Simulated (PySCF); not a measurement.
## Energy and gradient calculation, with input and output: MoS2Cl2

MoS2Cl2, SMILES [S]=[Mo](=[S])([Cl])[Cl], computed with HF/def2-SVP, RHF, core potentials def2-svp (PySCF 2.14.0).

The geometry comes from this level: PBE0-D4/def2-TZVP. Figures and captions count atoms from 1; the log counts them from 0 in places.

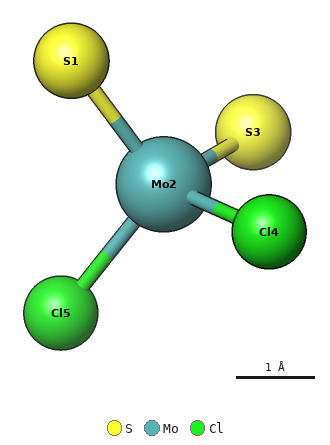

Figure 1. The structure as given in the input (ball-and-stick view, seen at a tilt; atoms are numbered from 1 in the order of the input). Sticks mark near contacts.

Input file (run.py):
```python
import pyscf.grad
from pyscf import gto

system = gto.M(
    atom='''
S   -0.248200  -0.333600   2.035700
Mo   0.010700  -0.015500  -0.007500
S    1.620100  -1.181000  -0.635700
Cl  -1.827100  -0.677400  -1.082900
Cl   0.494400   2.133900  -0.351100
''',
    ecp={'Mo': 'def2-svp'},
    max_memory=1860,
    basis='def2-svp',
    verbose=4,
)

mf = system.RHF()
mf.conv_tol = 1e-10
mf.kernel()
if not mf.converged:
    mf = mf.newton().run(mf.mo_coeff, mf.mo_occ)

e_final = mf.e_tot
print('Final energy', e_final)
grad = mf.Gradients().kernel()
dip = mf.dip_moment()
pop, q = mf.mulliken_pop()
```

Run on 1 thread of Arm Neoverse V2, 24 GiB of memory available, shared host.

Launch command:
```bash
OMP_NUM_THREADS=1 python run.py
```

What the program printed:
```
PySCF version 2.14.0

[INPUT] num. atoms = 5
[INPUT] num. electrons = 80
[INPUT] charge = 0
[INPUT] spin (= nelec alpha-beta = 2S) = 0
[INPUT] symmetry False subgroup None
[INPUT] Mole.unit = angstrom
[INPUT] Symbol           X                Y                Z      unit          X                Y                Z       unit  Magmom
[INPUT]  1 S     -0.248200000000  -0.333600000000   2.035700000000 AA   -0.469030024117  -0.630412635155   3.846915471777 Bohr   0.0
[INPUT]  2 Mo     0.010700000000  -0.015500000000  -0.007500000000 AA    0.020220069533  -0.029290754931  -0.014172945934 Bohr   0.0
[INPUT]  3 S      1.620100000000  -1.181000000000  -0.635700000000 AA    3.061545294408  -2.231766553111  -1.201298897386 Bohr   0.0
[INPUT]  4 Cl    -1.827100000000  -0.677400000000  -1.082900000000 AA   -3.452718602193  -1.280100476780  -2.046384420292 Bohr   0.0
[INPUT]  5 Cl     0.494400000000   2.133900000000  -0.351100000000 AA    0.934280595985   4.032486577209  -0.663482842335 Bohr   0.0

nuclear repulsion = 471.98680197404
number of shells = 43
number of NR pGTOs = 201
number of NR cGTOs = 103
basis = def2-svp
ecp = {'Mo': 'def2-svp'}

******** <class 'pyscf.scf.hf.RHF'> ********
method = RHF
initial guess = minao
damping factor = 0
level_shift factor = 0
DIIS = <class 'pyscf.scf.diis.CDIIS'>
diis_start_cycle = 1
diis_space = 8
diis_damp = 0
SCF conv_tol = 1e-10
SCF conv_tol_grad = None
SCF max_cycles = 50
direct_scf = True
direct_scf_tol = 1e-13
Set gradient conv threshold to 1e-05
Initial guess from minao.
init E= -1773.03791357627
  HOMO = -0.486604675597845  LUMO = -0.316730645252279  gap/eV = 4.62251
cycle= 1 E= -1781.04951877131  delta_E= -8.01  |g|= 0.746  |ddm|= 3.45
  HOMO = -0.363696312238039  LUMO = -0.107925042196105  gap/eV = 6.95989
cycle= 2 E= -1780.93489678546  delta_E= 0.115  |g|= 0.909  |ddm|= 1.49
  HOMO = -0.369385743099233  LUMO = 0.000837583826246419  gap/eV = 10.07429
cycle= 3 E= -1781.10897872435  delta_E= -0.174  |g|= 0.318  |ddm|= 1.01
  HOMO = -0.374836613333342  LUMO = -0.0341922113321604  gap/eV = 9.26941
cycle= 4 E= -1781.13316617031  delta_E= -0.0242  |g|= 0.0264  |ddm|= 0.356
  HOMO = -0.376929665058851  LUMO = -0.0298745106388928  gap/eV = 9.44385
cycle= 5 E= -1781.13354399715  delta_E= -0.000378  |g|= 0.012  |ddm|= 0.0635
  HOMO = -0.376178334810629  LUMO = -0.0284083984441993  gap/eV = 9.46330
cycle= 6 E= -1781.1336560531  delta_E= -0.000112  |g|= 0.00506  |ddm|= 0.0281
  HOMO = -0.377224141539634  LUMO = -0.0282045466529837  gap/eV = 9.49731
cycle= 7 E= -1781.13369128181  delta_E= -3.52e-05  |g|= 0.00295  |ddm|= 0.0141
  HOMO = -0.377637094570319  LUMO = -0.0277739260126278  gap/eV = 9.52026
cycle= 8 E= -1781.13371037543  delta_E= -1.91e-05  |g|= 0.00126  |ddm|= 0.0147
  HOMO = -0.377772590207047  LUMO = -0.0277463862105302  gap/eV = 9.52470
cycle= 9 E= -1781.13371285606  delta_E= -2.48e-06  |g|= 0.000549  |ddm|= 0.00477
  HOMO = -0.377906081656193  LUMO = -0.0278365129132607  gap/eV = 9.52588
cycle= 10 E= -1781.13371360099  delta_E= -7.45e-07  |g|= 0.000287  |ddm|= 0.00266
  HOMO = -0.377950193819194  LUMO = -0.0279034670684033  gap/eV = 9.52526
cycle= 11 E= -1781.1337138791  delta_E= -2.78e-07  |g|= 0.00013  |ddm|= 0.00209
  HOMO = -0.377964895787661  LUMO = -0.027919246338115  gap/eV = 9.52523
cycle= 12 E= -1781.13371391559  delta_E= -3.65e-08  |g|= 8.62e-05  |ddm|= 0.000759
  HOMO = -0.377961317896441  LUMO = -0.027929756298761  gap/eV = 9.52484
cycle= 13 E= -1781.13371392482  delta_E= -9.23e-09  |g|= 4.03e-05  |ddm|= 0.000341
  HOMO = -0.377958962489155  LUMO = -0.027931158298698  gap/eV = 9.52474
cycle= 14 E= -1781.13371392717  delta_E= -2.35e-09  |g|= 1.7e-05  |ddm|= 0.0002
  HOMO = -0.377958350956473  LUMO = -0.027931178547071  gap/eV = 9.52472
cycle= 15 E= -1781.13371392746  delta_E= -2.87e-10  |g|= 8.5e-06  |ddm|= 7.25e-05
  HOMO = -0.377958775063006  LUMO = -0.0279324234104212  gap/eV = 9.52470
cycle= 16 E= -1781.13371392751  delta_E= -5.14e-11  |g|= 2.72e-06  |ddm|= 2.01e-05
  HOMO = -0.377958184237963  LUMO = -0.0279317132018633  gap/eV = 9.52471
```

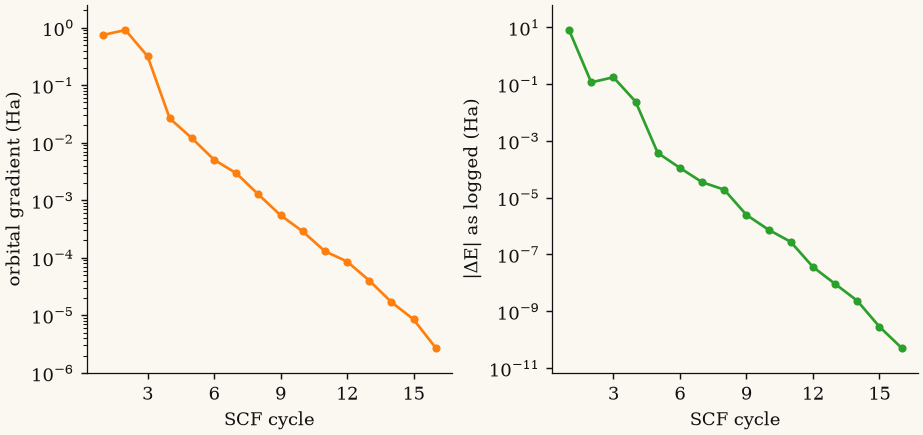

Figure 2. Convergence of the self-consistent field: orbital gradient and size of the energy change against the SCF cycle. The residual falls almost steadily, with no more than small rises.

```
Extra cycle  E= -1781.13371392751  delta_E= -5.46e-12  |g|= 2.15e-06  |ddm|= 6.8e-06
converged SCF energy = -1781.13371392751
Final energy -1781.1337139275145

******** <class 'pyscf.grad.rhf.Gradients'> for <class 'pyscf.scf.hf.RHF'> ********
unit = Eh/Bohr
--------------- RHF gradients ---------------
         x                y                z
0 S    -0.0014951618    -0.0027897263     0.0154536817
1 Mo    -0.0208957299     0.0229590277    -0.0218459249
2 S     0.0122754460    -0.0090430900    -0.0042060850
3 Cl     0.0120245046     0.0028775941     0.0074941764
4 Cl    -0.0019090590    -0.0140038055     0.0031041517
----------------------------------------------
Dipole moment(X, Y, Z, Debye):  0.10753, -0.11799,  0.11327
 ** Mulliken pop  **
pop of  0 S 1s            1.99950
pop of  0 S 2s            1.99207
pop of  0 S 3s            1.23431
pop of  0 S 4s            0.65136
pop of  0 S 2px           1.97916
pop of  0 S 2py           1.97902
pop of  0 S 2pz           1.97946
pop of  0 S 3px           0.56026
pop of  0 S 3py           0.55444
pop of  0 S 3pz           0.59340
pop of  0 S 4px           0.88477
pop of  0 S 4py           0.88018
pop of  0 S 4pz           0.71121
pop of  0 S 3dxy          0.00113
pop of  0 S 3dyz          0.01525
pop of  0 S 3dz^2         0.01899
pop of  0 S 3dxz          0.01515
pop of  0 S 3dx2-y2       0.00093
pop of  1 Mo 4s          -0.39480
pop of  1 Mo 5s           1.60517
pop of  1 Mo 6s           0.82868
pop of  1 Mo 7s           0.35143
pop of  1 Mo 8s          -0.05145
pop of  1 Mo 4px          2.00254
pop of  1 Mo 4py          2.00540
pop of  1 Mo 4pz          1.99790
pop of  1 Mo 5px          0.21967
pop of  1 Mo 5py          0.22794
pop of  1 Mo 5pz          0.20597
pop of  1 Mo 6px          0.05166
pop of  1 Mo 6py          0.04982
pop of  1 Mo 6pz          0.05447
pop of  1 Mo 4dxy         0.62565
pop of  1 Mo 4dyz         0.62010
pop of  1 Mo 4dz^2        0.82886
pop of  1 Mo 4dxz         0.64944
pop of  1 Mo 4dx2-y2      0.64835
pop of  1 Mo 5dxy         0.14570
pop of  1 Mo 5dyz         0.21472
pop of  1 Mo 5dz^2        0.11968
pop of  1 Mo 5dxz         0.18035
pop of  1 Mo 5dx2-y2      0.16385
pop of  1 Mo 4f-3         0.00922
pop of  1 Mo 4f-2         0.00687
pop of  1 Mo 4f-1         0.00981
pop of  1 Mo 4f+0         0.01106
pop of  1 Mo 4f+1         0.01132
pop of  1 Mo 4f+2         0.00644
pop of  1 Mo 4f+3         0.00969
pop of  2 S 1s            1.99950
pop of  2 S 2s            1.99207
pop of  2 S 3s            1.23431
pop of  2 S 4s            0.65137
pop of  2 S 2px           1.97906
pop of  2 S 2py           1.97897
pop of  2 S 2pz           1.97961
pop of  2 S 3px           0.56857
pop of  2 S 3py           0.55857
pop of  2 S 3pz           0.58092
pop of  2 S 4px           0.76436
pop of  2 S 4py           0.82018
pop of  2 S 4pz           0.89169
pop of  2 S 3dxy          0.01245
pop of  2 S 3dyz          0.00671
pop of  2 S 3dz^2         0.00578
pop of  2 S 3dxz          0.01024
pop of  2 S 3dx2-y2       0.01626
pop of  3 Cl 1s           1.99946
pop of  3 Cl 2s           1.99161
pop of  3 Cl 3s           1.21530
pop of  3 Cl 4s           0.74094
pop of  3 Cl 2px          1.97981
pop of  3 Cl 2py          1.98092
pop of  3 Cl 2pz          1.98083
pop of  3 Cl 3px          0.67277
pop of  3 Cl 3py          0.70726
pop of  3 Cl 3pz          0.70703
pop of  3 Cl 4px          1.02051
pop of  3 Cl 4py          1.12325
pop of  3 Cl 4pz          1.09986
pop of  3 Cl 3dxy         0.00485
pop of  3 Cl 3dyz         0.00191
pop of  3 Cl 3dz^2        0.00303
pop of  3 Cl 3dxz         0.00712
pop of  3 Cl 3dx2-y2      0.00516
pop of  4 Cl 1s           1.99946
pop of  4 Cl 2s           1.99161
pop of  4 Cl 3s           1.21530
pop of  4 Cl 4s           0.74094
pop of  4 Cl 2px          1.98112
pop of  4 Cl 2py          1.97918
pop of  4 Cl 2pz          1.98126
pop of  4 Cl 3px          0.71489
pop of  4 Cl 3py          0.65124
pop of  4 Cl 3pz          0.72094
pop of  4 Cl 4px          1.13308
pop of  4 Cl 4py          0.97348
pop of  4 Cl 4pz          1.13704
pop of  4 Cl 3dxy         0.00556
pop of  4 Cl 3dyz         0.00494
pop of  4 Cl 3dz^2        0.00315
pop of  4 Cl 3dxz         0.00046
pop of  4 Cl 3dx2-y2      0.00797
 ** Mulliken atomic charges  **
charge of    0S =     -0.05060
charge of    1Mo =      0.58449
charge of    2S =     -0.05064
charge of    3Cl =     -0.24163
charge of    4Cl =     -0.24162
```

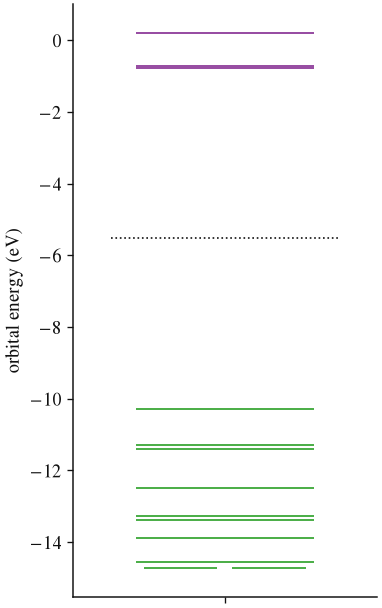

Figure 3. Orbital energies near the frontier; the dotted line parts filled from empty levels, and levels within 0.02 eV of each other stand side by side. Highest filled −10.28 eV, lowest empty −0.76 eV, 9.52 eV apart.

Results in brief:

- outcome: converged
- total energy: −1781.133714 hartree
- basis functions: 103
- largest force: 1.952 eV/Å
- HOMO: −10.28 eV
- LUMO: −0.76 eV
- dipole moment: 0.20 D
- wall time: 11 s
- peak memory: 0.23 GiB
